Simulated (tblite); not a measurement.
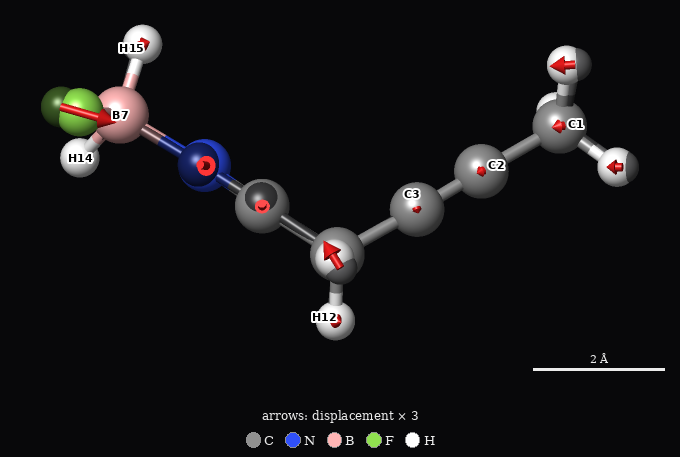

A relaxation of C5H7BFN. The starting structure is drawn faded, the final one solid; red arrows show the displacements, magnified 3 times. The two geometries are superimposed by the best rigid fit.

A ball-and-stick model, seen at a tilt.

These are results of tblite 0.8.0, GFN2-xTB geometry optimisation, gas phase, not measurements. 

What did the optimiser do to the structure, and how much energy did it gain?

The energy falls by 6.97 kcal/mol in 53 geometry steps. The F atom moves most after the best rigid fit: 0.31 Å. By element the largest moves are F 0.31 Å, H 0.17 Å, N 0.17 Å, C 0.08 Å, B 0.02 Å. Some distances before and after: B–F 1.466 → 1.394 Å, C–H 1.137 → 1.096 Å, C–C 1.233 → 1.198 Å, B–N 1.487 → 1.522 Å. Bond angles that change, for instance: C–N–B 178.6° → 168.3°, F–B–H 105.3° → 112.2°, N–B–F 110.1° → 104.3°.

Run time: the GFN2-xTB geometry optimisation behind this (15 atoms in its input) needed 0.47 s on one thread of Arm Neoverse N1, with a peak memory of 0.18 GiB. The host was shared, so the time is rough.
